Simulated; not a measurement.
Single-point calculation, with input and output: Al$_{4}$HN$_{4}$O (part 1 of 2)

Al$_{4}$HN$_{4}$O (slab, 10 atoms in the cell), computed with DFT PBE+D3(BJ), scalar-relativistic, plane waves, PAW, PAW set soft_1, spin-polarised.

Figures and captions count atoms from 1; the log counts them from 0 in places.

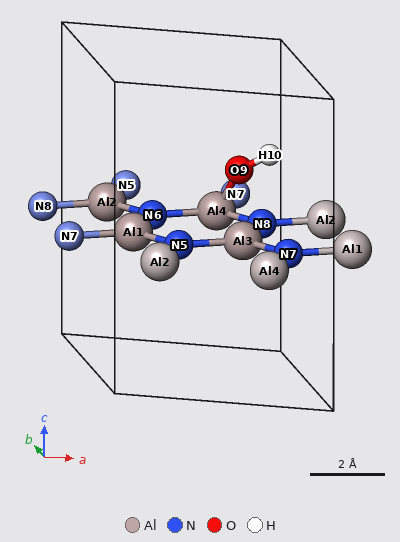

Fig. 1: The structure (ball-and-stick view of the cell of the calculation, with the vacuum cut short, seen slightly off an axis; neighbours outside the cell are drawn fainter; atoms are numbered from 1 in the order of the input). An atom can appear more than once, as a periodic image.

### The input
```yaml
crystal:
  lattice:
    - [6.242170092, 0.0, 0.0]
    - [-3.121085046, 5.4058778744, 0.0]
    - [0.0, 0.0, 18.0]
  atoms:
    - { symbol: Al, position: [0.1666666667, 0.3333333333, 0.2222222222] }
    - { symbol: Al, position: [0.1666666667, 0.8333333333, 0.2222222222] }
    - { symbol: Al, position: [0.6666666667, 0.3333333333, 0.2222222222] }
    - { symbol: Al, position: [0.6666666667, 0.8333333333, 0.2222222222] }
    - { symbol: "N", position: [0.3333333333, 0.1666666667, 0.2222222222] }
    - { symbol: "N", position: [0.3333333333, 0.6666666667, 0.2222222222] }
    - { symbol: "N", position: [0.8333333333, 0.1666666667, 0.2222222222] }
    - { symbol: "N", position: [0.8333333333, 0.6666666667, 0.2222222222] }
    - { symbol: O, position: [0.75, 0.75, 0.2966666667], spin: 1.0 }
    - { symbol: H, position: [0.8887378734, 0.75, 0.3244444444] }
basis:
  ecutwfc: 420
kpoints:
  mp_grid: { grid: [6, 6, 1] }
hamiltonian:
  xc: pbe
  pseudopotentials: { kind: paw, paw: { folder: soft_1 } }
  dispersion: d3bj
scf:
  occupations: { method: gaussian, width: 0.05 }
output:
  forces: true
  eigenvalues: true
  populations: true
  write_density: true
  write_potential: true
  elf: true
  volumetric_format: npy
magnetization:
  spin_polarized: true
efield:
  axis: 3
  dipole_correction: true
  ramp_width: 0.04
```

Launch command:
```bash
dft run input.yaml --threads 1 --pin off --max-ram 3072MiB --backend cpu --events-out ev --progress --plain --runs-dir out
```

### What the program printed
```
Engine: dft, aarch64-unknown-linux-gnu
Pseudopotentials: kind: paw
Pseudopotential: Al, paw, valence charge 3, recommended cutoff 420 eV (normal), [file]
Pseudopotential: N, paw, valence charge 5, recommended cutoff 420 eV (normal), [file]
Pseudopotential: O, paw, valence charge 6, recommended cutoff 420 eV (normal), [file]
Pseudopotential: H, paw, valence charge 1, recommended cutoff 420 eV (normal), [file]
Functional definition: PBE
  parameter kappa = 0.804
  parameter beta = 0.06672455060314922
  exchange = pbe_x(kappa = kappa, mu = beta*pi^2/3)
  correlation = pbe_c(beta = beta)
Crystal: 10 atoms, lattice volume = 607.399 Å³
Basis set: ecut = 420 eV, 11905 PW (Γ), exchange–correlation on 90×90×250 points (8 copies of the dense FFT grid, shifted against one another)
Bands: 30, of which v1, the nominal top of the filled ones, is band 20 counted from 1 (19 counted from 0)
Symmetry: 1 space group operations
k-points: 20 of 36 (time reversal used)
Non-local potential: Al, projectors of the file, l = 0: 2, l = 1: 2, l = 2: 1
Non-local potential: N, projectors of the file, l = 0: 2, l = 1: 2, l = 2: 1
Non-local potential: O, projectors of the file, l = 0: 2, l = 1: 2, l = 2: 1
Non-local potential: H, projectors of the file, l = 0: 2, l = 1: 1
PAW form: soft (Blöchl's): semilocal exchange-correlation on the pseudo side does not see the compensation charge
PAW one-centre angular grid: Al, 110 points (default); XC on 64 Gauss nodes
PAW one-centre angular grid: N, 110 points (default); XC on 64 Gauss nodes
PAW one-centre angular grid: O, 110 points (default); XC on 64 Gauss nodes
PAW one-centre angular grid: H, 110 points (default); XC on 64 Gauss nodes
Initial density: superposition of atomic densities (neutral atoms: chi_scale 0, normalization atom)
Starting moments: Σ|m| = 1 μB on 1 of 10 sites
Initial wavefunctions: pseudopotential atomic-orbital guess
Functional: x = pbe(κ = 0.804, μ = 0.2195149727645171), c = pbe(β = 0.06672455060314922)
SCF iter   1: F=—  HF=-4288.195407 eV  |F-HF|=—  |Δ(HF+E_count)|=         —  Δρ=4.17e-2 (↑4.17e-2 ↓4.16e-2)  dr2=5.34e1  dr2_m=5.39e-1  M=1.000 μB ∫|m|=1.061 μB  β_m=0.30  ethr=3.10e-3  p=0.000 e·Å  D=9.54e-7 V/Å  ΔV_dip=-0.00 eV  dr2_dipole=4.67e-4  V_vac-E_F(+/−)=7.74/7.74 eV  ⟨swp⟩=9.2  Hψ=7151  notcnv=0  defer=32
efield: sawtooth ramp at fractional position 0.7533 (placed from the atoms, in the widest stretch of the axis that holds none; the zero of the levels goes with the place), width 0.0400; the density the first Hamiltonian is built on has a dipole p = 0.000 e·Å; the dipole correction subtracts the counter field D = 9.54e-7 V/Å, which shifts the + side's vacuum level by -0.00 eV against the − side's; the planar-averaged density in the ramp window peaks in size at 1.5e-6 e/Å³
preconditioner: auto → Resta (q_TF=auto, 1.726 Å⁻¹)  ε∞=1.5  [insulator: Δε(μ)=0.584 eV  Ē_g=11.416 eV  σ=0.050 eV  W_gap=1.00  n_scr=50 (ndim 8)  ℏωp=8.1 eV  f_vac=0.682  D(μ)=0.00/eV (n_scr^D=0)  ε∞_Penn≈1.5  vacuum switching on, ρ_ref=9.5e-3 e/Å³]
spin=Collinear: Resta preconditioning applied to the charge; magnetization (m = ρ↑ − ρ↓) channel mixes plain (no charge-response kernel on spin).
SCF iter   2: F=—  HF=-4273.640986 eV  |F-HF|=—  |Δ(HF+E_count)|=    1.46e1  Δρ=1.54e-2 (↑1.28e-2 ↓1.54e-2)  dr2=5.08e0  dr2_m=2.25e-1  M=1.000 μB ∫|m|=1.053 μB  β_m=0.30  ethr=3.10e-3  p=0.012 e·Å  D=3.68e-3 V/Å  ΔV_dip=-0.07 eV  dr2_dipole=2.72e-3  V_vac-E_F(+/−)=4.36/4.43 eV  ⟨swp⟩=3.9  Hψ=3539  notcnv=0  defer=136  κ⁻¹=1.0e0(r=1)
SCF iter   3: F=—  HF=-4272.466508 eV  |F-HF|=—  |Δ(HF+E_count)|=    1.17e0  Δρ=1.01e-2 (↑9.50e-3 ↓1.01e-2)  dr2=9.48e-1  dr2_m=1.25e-1  M=0.996 μB ∫|m|=1.039 μB  β_m=0.30  ethr=3.10e-3  p=0.049 e·Å  D=1.47e-2 V/Å  ΔV_dip=-0.27 eV  dr2_dipole=1.13e-5  V_vac-E_F(+/−)=3.22/3.48 eV  ⟨swp⟩=3.4  Hψ=2799  notcnv=0  defer=126  κ⁻¹=1.1e-2(r=2)
SCF iter   4: F=—  HF=-4272.272558 eV  |F-HF|=—  |Δ(HF+E_count)|=   1.94e-1  Δρ=4.65e-3 (↑3.98e-3 ↓4.65e-3)  dr2=1.62e-1  dr2_m=7.25e-2  M=1.000 μB ∫|m|=1.045 μB  β_m=0.30  ethr=2.43e-3  p=0.052 e·Å  D=1.53e-2 V/Å  ΔV_dip=-0.28 eV  dr2_dipole=2.47e-4  V_vac-E_F(+/−)=2.89/3.17 eV  ⟨swp⟩=4.5  Hψ=2232  notcnv=0  defer=130  κ⁻¹=2.8e-3(r=3)
SCF iter   5: F=—  HF=-4272.271884 eV  |F-HF|=—  |Δ(HF+E_count)|=   6.74e-4  Δρ=2.86e-3 (↑2.86e-3 ↓2.75e-3)  dr2=1.00e-2  dr2_m=4.12e-2  M=1.000 μB ∫|m|=1.042 μB  β_m=0.30  ethr=4.14e-4  p=0.044 e·Å  D=1.31e-2 V/Å  ΔV_dip=-0.24 eV  dr2_dipole=1.92e-4  V_vac-E_F(+/−)=2.66/2.90 eV  ⟨swp⟩=5.4  Hψ=2691  notcnv=0  defer=125  κ⁻¹=2.3e-4(r=4)
SCF iter   6: F=—  HF=-4272.286467 eV  |F-HF|=—  |Δ(HF+E_count)|=   1.46e-2  Δρ=2.14e-3 (↑2.14e-3 ↓1.99e-3)  dr2=2.21e-3  dr2_m=2.32e-2  M=1.000 μB ∫|m|=1.042 μB  β_m=0.30  ethr=2.57e-5  p=0.031 e·Å  D=9.25e-3 V/Å  ΔV_dip=-0.17 eV  dr2_dipole=4.34e-6  V_vac-E_F(+/−)=2.66/2.83 eV  ⟨swp⟩=2.2  Hψ=1979  notcnv=0  defer=125  κ⁻¹=3.9e-5(r=5)
SCF iter   7: F=—  HF=-4272.293648 eV  |F-HF|=—  |Δ(HF+E_count)|=   7.18e-3  Δρ=1.57e-3 (↑1.52e-3 ↓1.57e-3)  dr2=5.51e-4  dr2_m=1.31e-2  M=1.000 μB ∫|m|=1.042 μB  β_m=1.20  ethr=5.67e-6  p=0.031 e·Å  D=9.35e-3 V/Å  ΔV_dip=-0.17 eV  dr2_dipole=1.99e-9  V_vac-E_F(+/−)=2.70/2.87 eV  ⟨swp⟩=2.0  Hψ=1808  notcnv=0  defer=124
Mixer restart at iter 7: flushing history
spin-set hold released at iteration 7 (site moments contracting): the magnetisation degrees of freedom join the quasi-Newton model from the next iteration; the mixer history was flushed
SCF iter   8: F=—  HF=-4272.301058 eV  |F-HF|=—  |Δ(HF+E_count)|=   7.41e-3  Δρ=2.09e-4 (↑1.91e-4 ↓2.09e-4)  dr2=5.03e-4  dr2_m=8.24e-5  M=1.000 μB ∫|m|=1.046 μB  β_m=1.20  ethr=1.41e-6  p=0.031 e·Å  D=9.34e-3 V/Å  ΔV_dip=-0.17 eV  dr2_dipole=1.21e-6  V_vac-E_F(+/−)=2.72/2.89 eV  ⟨swp⟩=3.5  Hψ=3019  notcnv=0  defer=124  κ⁻¹=1.0e0(r=1)
density mixer auto → broyden: gapped, with many states about μ (density of states about μ 0.35 of a free-electron gas's, 50 screened modes)
SCF iter   9: F=—  HF=-4272.302063 eV  |F-HF|=—  |Δ(HF+E_count)|=   1.00e-3  Δρ=1.21e-4 (↑1.21e-4 ↓1.05e-4)  dr2=1.81e-4  dr2_m=1.04e-5  M=1.000 μB ∫|m|=1.044 μB  β_m=1.20  ethr=1.29e-6  p=0.032 e·Å  D=9.51e-3 V/Å  ΔV_dip=-0.17 eV  dr2_dipole=3.68e-7  V_vac-E_F(+/−)=2.71/2.89 eV  ⟨swp⟩=2.1  Hψ=1938  notcnv=0  defer=124  κ⁻¹=1.7e-2(r=2)
SCF iter  10: F=—  HF=-4272.302726 eV  |F-HF|=—  |Δ(HF+E_count)|=   6.63e-4  Δρ=6.60e-5 (↑6.60e-5 ↓6.39e-5)  dr2=6.25e-5  dr2_m=1.55e-6  M=1.000 μB ∫|m|=1.043 μB  β_m=1.20  ethr=4.65e-7  p=0.032 e·Å  D=9.65e-3 V/Å  ΔV_dip=-0.17 eV  dr2_dipole=2.57e-7  V_vac-E_F(+/−)=2.71/2.89 eV  ⟨swp⟩=2.0  Hψ=1785  notcnv=0  defer=124  κ⁻¹=2.3e-3(r=3)
SCF iter  11: F=—  HF=-4272.303034 eV  |F-HF|=—  |Δ(HF+E_count)|=   3.08e-4  Δρ=2.44e-5 (↑2.35e-5 ↓2.44e-5)  dr2=8.36e-6  dr2_m=3.89e-7  M=1.000 μB ∫|m|=1.043 μB  β_m=1.20  ethr=1.60e-7  p=0.032 e·Å  D=9.50e-3 V/Å  ΔV_dip=-0.17 eV  dr2_dipole=4.32e-7  V_vac-E_F(+/−)=2.71/2.89 eV  ⟨swp⟩=2.0  Hψ=1975  notcnv=0  defer=124  κ⁻¹=4.7e-4(r=4)
SCF iter  12: F=—  HF=-4272.303097 eV  |F-HF|=—  |Δ(HF+E_count)|=   6.27e-5  Δρ=1.07e-5 (↑9.39e-6 ↓1.07e-5)  dr2=1.40e-6  dr2_m=2.42e-8  M=1.000 μB ∫|m|=1.042 μB  β_m=1.20  ethr=2.14e-8  p=0.031 e·Å  D=9.32e-3 V/Å  ΔV_dip=-0.17 eV  dr2_dipole=4.47e-9  V_vac-E_F(+/−)=2.72/2.88 eV  ⟨swp⟩=2.0  Hψ=1857  notcnv=0  defer=124  κ⁻¹=1.3e-4(r=5)
SCF iter  13: F=—  HF=-4272.303105 eV  |F-HF|=—  |Δ(HF+E_count)|=   8.03e-6  Δρ=5.44e-6 (↑4.49e-6 ↓5.44e-6)  dr2=3.43e-7  dr2_m=5.66e-9  M=1.000 μB ∫|m|=1.042 μB  β_m=1.20  ethr=3.59e-9  p=0.031 e·Å  D=9.28e-3 V/Å  ΔV_dip=-0.17 eV  dr2_dipole=5.93e-11  V_vac-E_F(+/−)=2.72/2.88 eV  ⟨swp⟩=2.0  Hψ=1854  notcnv=0  defer=124  κ⁻¹=2.1e-5(r=6)
SCF iter  14: F=—  HF=-4272.303106 eV  |F-HF|=—  |Δ(HF+E_count)|=   1.35e-6  Δρ=1.65e-6 (↑1.65e-6 ↓1.34e-6)  dr2=2.85e-8  dr2_m=1.26e-9  M=1.000 μB ∫|m|=1.042 μB  β_m=1.20  ethr=2.56e-10  p=0.031 e·Å  D=9.27e-3 V/Å  ΔV_dip=-0.17 eV  dr2_dipole=6.45e-10  V_vac-E_F(+/−)=2.72/2.88 eV  ⟨swp⟩=24.6  Hψ=12264  notcnv=0  κ⁻¹=2.2e-6(r=7)
SCF iter  15: F=-4272.303106 eV  HF=-4272.303106 eV  |F-HF|=4.26e-9  |Δ(HF+E_count)|=   7.48e-9  Δρ=6.70e-7 (↑6.37e-7 ↓6.70e-7)  dr2=6.04e-9  dr2_m=1.25e-10  M=1.000 μB ∫|m|=1.042 μB  ethr=7.30e-11  p=0.031 e·Å  D=9.26e-3 V/Å  ΔV_dip=-0.17 eV  dr2_dipole=2.71e-12  V_vac-E_F(+/−)=2.72/2.88 eV  ⟨swp⟩=11.2  Hψ=7567  notcnv=0
SCF 1 converged in 15 iterations: F = -4272.303106 eV  dr2 = 6.04e-9
  greatest PAW one-centre occupation: 0.890 electrons in one spin orbital (limit 2), on the O atom at site 8 (counted from 0), in its partial waves of l = 0
```

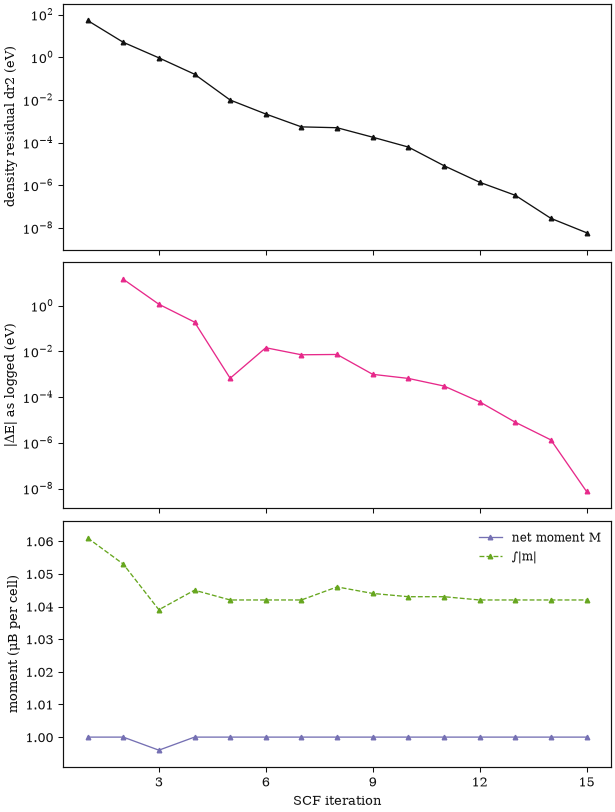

Fig. 2: Convergence of the self-consistent field: density residual dr2, size of the energy change and magnetic moment against the SCF iteration. The residual falls at every step. The net moment stays at 1.0 μB per cell.

Cost: the PBE+D3(BJ) single point behind this (10 atoms in its input) took 2.1 min of wall time on one thread of Arm Neoverse V2, with a peak memory of 0.99 GiB. The host was shared with other jobs. The program was a development build.
